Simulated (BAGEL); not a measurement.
# CH5BFNO (SMILES COB(N)F) at HF/3-21G (density fitting with cc-pvqz-jkfit)

Aim: the vertical ionisation energy of CH5BFNO at HF/3-21G (density fitting with cc-pvqz-jkfit), from 2 runs. 

The calculation is run with BAGEL 1.2.2.

5 further runs of the same task are left out: 4 that didn't finish, 1 set aside as unsound or not needed.

## (1) The molecule

CH5BFNO: 10 atoms, total charge 0, spin state singlet. As SMILES, `COB(N)F`. Geometry: relaxed at PBE0-D4/def2-TZVP. This is one conformer, not always the lowest.

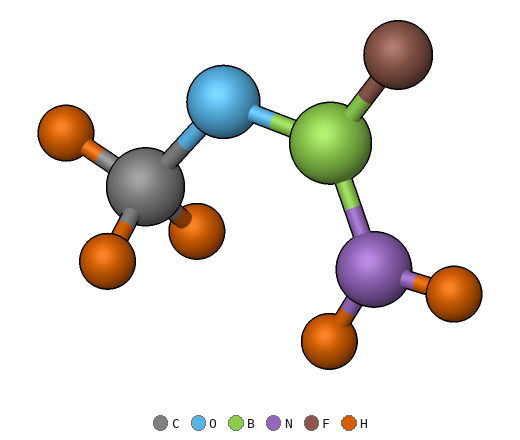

Viewed from a chosen angle; carbon grey, oxygen blue, boron green, nitrogen purple, fluorine brown, hydrogen orange.

## (2) The energy at HF/3-21G (density fitting with cc-pvqz-jkfit)

calc.json reads:

```json
{ "bagel": [

{
  "title": "molecule",
  "basis": "3-21g",
  "df_basis": "cc-pvqz-jkfit",
  "angstrom": true,
  "geometry": [
    { "atom": "C", "xyz": [   -1.333500,    0.263000,   -0.477800 ] },
    { "atom": "O", "xyz": [   -0.091800,    0.111300,   -1.118500 ] },
    { "atom": "B", "xyz": [    1.035100,   -0.141800,   -0.402100 ] },
    { "atom": "N", "xyz": [    1.089100,   -0.275300,    0.995100 ] },
    { "atom": "F", "xyz": [    2.166400,   -0.269400,   -1.105200 ] },
    { "atom": "H", "xyz": [   -1.324800,    1.107400,    0.220800 ] },
    { "atom": "H", "xyz": [   -1.619300,   -0.645300,    0.064900 ] },
    { "atom": "H", "xyz": [   -2.085400,    0.457300,   -1.242600 ] },
    { "atom": "H", "xyz": [    0.293200,   -0.194900,    1.599400 ] },
    { "atom": "H", "xyz": [    1.953900,   -0.463200,    1.468800 ] }
  ]
},
{
  "title": "hf"
},
{
  "title": "print",
  "file": "orbitals.molden",
  "orbitals": true
}

]}
```

The run is started by

```console
$ BAGEL_NUM_THREADS=1 BAGEL calc.json > calc.out
```

The log of the run:

```text
* using 1 threads per process

  ===============================================================
  ===============================================================

  *** Geometry ***

  { "atom" : "C", "xyz" : [     -2.519950,      0.496998,     -0.902911 ] },
  { "atom" : "O", "xyz" : [     -0.173477,      0.210327,     -2.113659 ] },
  { "atom" : "B", "xyz" : [      1.956056,     -0.267963,     -0.759859 ] },
  { "atom" : "N", "xyz" : [      2.058101,     -0.520242,      1.880466 ] },
  { "atom" : "F", "xyz" : [      4.093903,     -0.509092,     -2.088525 ] },
  { "atom" : "H", "xyz" : [     -2.503509,      2.092683,      0.417252 ] },
  { "atom" : "H", "xyz" : [     -3.060034,     -1.219440,      0.122643 ] },
  { "atom" : "H", "xyz" : [     -3.940835,      0.864172,     -2.348174 ] },
  { "atom" : "H", "xyz" : [      0.554068,     -0.368308,      3.022428 ] },
  { "atom" : "H", "xyz" : [      3.692336,     -0.875321,      2.775630 ] },

  Number of auxiliary basis functions:      785

  Since a DF basis is specified, we compute 2- and 3-index integrals:
    o Being stored without compression. Storage requirement is 0.019 GB

  Number of basis functions:       55
  Number of electrons      :       40

    * METHOD: MOLECULE                             0.60

  *** RHF ***

  === Nuclear Repulsion ===
   174.4582555225

      * DIIS with orbital gradients will be used.

  === RHF iteration (3-21g) ===
      0       -292.60659765          0.02790801           0.09
      1       -292.74034156          0.01368919           0.08
      2       -292.77395177          0.00140321           0.08
      3       -292.77456864          0.00043238           0.08
      4       -292.77460825          0.00007463           0.10
      5       -292.77461044          0.00001713           0.08
      6       -292.77461055          0.00000764           0.08
      7       -292.77461057          0.00000191           0.08
      8       -292.77461057          0.00000063           0.09
      9       -292.77461057          0.00000020           0.09
     10       -292.77461057          0.00000009           0.08
     11       -292.77461057          0.00000003           0.09
     12       -292.77461057          0.00000001           0.09
    * SCF iteration converged.

    * Permanent dipole moment:
           (    0.859917,    -0.016420,    -1.440576) a.u.

    * METHOD: HF                                   1.28

    * METHOD: PRINT                                0.00

  ===============================================================
```

Wall time 2.2 s (1 thread of Intel Xeon 6975P-C (Granite Rapids), shared host); peak memory 0.11 GiB.

## (3) The doublet cation, same level

job.json reads:

```json
{ "bagel": [

{
  "title": "molecule",
  "basis": "3-21g",
  "df_basis": "cc-pvqz-jkfit",
  "angstrom": true,
  "geometry": [
    { "atom": "C", "xyz": [      -1.333500,       0.263000,      -0.477800 ] },
    { "atom": "O", "xyz": [      -0.091800,       0.111300,      -1.118500 ] },
    { "atom": "B", "xyz": [       1.035100,      -0.141800,      -0.402100 ] },
    { "atom": "N", "xyz": [       1.089100,      -0.275300,       0.995100 ] },
    { "atom": "F", "xyz": [       2.166400,      -0.269400,      -1.105200 ] },
    { "atom": "H", "xyz": [      -1.324800,       1.107400,       0.220800 ] },
    { "atom": "H", "xyz": [      -1.619300,      -0.645300,       0.064900 ] },
    { "atom": "H", "xyz": [      -2.085400,       0.457300,      -1.242600 ] },
    { "atom": "H", "xyz": [       0.293200,      -0.194900,       1.599400 ] },
    { "atom": "H", "xyz": [       1.953900,      -0.463200,       1.468800 ] }
  ]
},

{ "title": "uhf", "charge": 1, "nopen": 1 },

{ "title": "print", "file": "orbitals.molden", "orbitals": true }

]}
```

The run is started by

```console
$ BAGEL_NUM_THREADS=1 BAGEL job.json > job.out
```

The log of the run:

```text
* using 1 threads per process

  ===============================================================
  ===============================================================

  *** Geometry ***

  { "atom" : "C", "xyz" : [     -2.519950,      0.496998,     -0.902911 ] },
  { "atom" : "O", "xyz" : [     -0.173477,      0.210327,     -2.113659 ] },
  { "atom" : "B", "xyz" : [      1.956056,     -0.267963,     -0.759859 ] },
  { "atom" : "N", "xyz" : [      2.058101,     -0.520242,      1.880466 ] },
  { "atom" : "F", "xyz" : [      4.093903,     -0.509092,     -2.088525 ] },
  { "atom" : "H", "xyz" : [     -2.503509,      2.092683,      0.417252 ] },
  { "atom" : "H", "xyz" : [     -3.060034,     -1.219440,      0.122643 ] },
  { "atom" : "H", "xyz" : [     -3.940835,      0.864172,     -2.348174 ] },
  { "atom" : "H", "xyz" : [      0.554068,     -0.368308,      3.022428 ] },
  { "atom" : "H", "xyz" : [      3.692336,     -0.875321,      2.775630 ] },

  Number of auxiliary basis functions:      785

  Since a DF basis is specified, we compute 2- and 3-index integrals:
    o Being stored without compression. Storage requirement is 0.019 GB

  Number of basis functions:       55
  Number of electrons      :       40

    * METHOD: MOLECULE                             0.69

  *** Open-shell HF ***

  === Nuclear Repulsion ===
   174.4582555225

      * DIIS with orbital gradients will be used.

  === UHF iteration (3-21g) ===
      0       -292.23284651          0.04664046           0.15
      1       -292.36718167          0.02559430           0.14
      2       -292.39870412          0.01363254           0.14
      3       -292.41078503          0.00255078           0.15
      4       -292.41564607          0.00203369           0.15
      5       -292.41707275          0.00135943           0.14
      6       -292.41882842          0.00149195           0.11
      7       -292.41959674          0.00142757           0.16
      8       -292.42227918          0.00098786           0.14
      9       -292.42416351          0.00324870           0.13
     10       -292.42257449          0.00158852           0.13
     11       -292.42382421          0.00190805           0.15
     12       -292.42493983          0.00087136           0.14
     13       -292.42500848          0.00009843           0.14
     14       -292.42501361          0.00001993           0.15
     15       -292.42501421          0.00000458           0.14
     16       -292.42501431          0.00000451           0.11
     17       -292.42501434          0.00000063           0.14
     18       -292.42501435          0.00000039           0.15
     19       -292.42501436          0.00000033           0.14
     20       -292.42501436          0.00000019           0.14
     21       -292.42501436          0.00000004           0.15
     22       -292.42501436          0.00000001           0.13
     23       -292.42501436          0.00000001           0.13
    * SCF iteration converged.

    * S^2 (UHF) is 0.7625

    * Permanent dipole moment:
           (    0.295879,     0.245462,    -3.317487) a.u.

    * METHOD: UHF                                  3.54

    * METHOD: PRINT                                0.00

  ===============================================================
```

Run time: 4.8 s. Hardware: 1 thread of Intel Xeon 6975P-C (Granite Rapids), shared host; peak memory 0.11 GiB.

## (4) What came out

Level: HF/3-21G (density fitting with cc-pvqz-jkfit).

| quantity | value |
| --- | --- |
| singlet CH5BFNO: total energy | -292.77461 Eh |
| singlet CH5BFNO: dipole moment | 4.26 D |
| singlet CH5BFNO: HOMO energy | -11.48 eV |
| singlet CH5BFNO: LUMO energy | 6.64 eV |
| singlet CH5BFNO: HOMO–LUMO gap | 18.11 eV |
| doublet cation: total energy | -292.42501 Eh |
| doublet cation: ⟨S²⟩ | 0.762 |
| vertical ionisation energy (to the doublet cation) | 9.513 eV |

The vertical ionisation energy comes to 9.51 eV (918 kJ/mol). The negative HOMO energy of the first species, 11.48 eV, lies 1.96 eV above that difference.
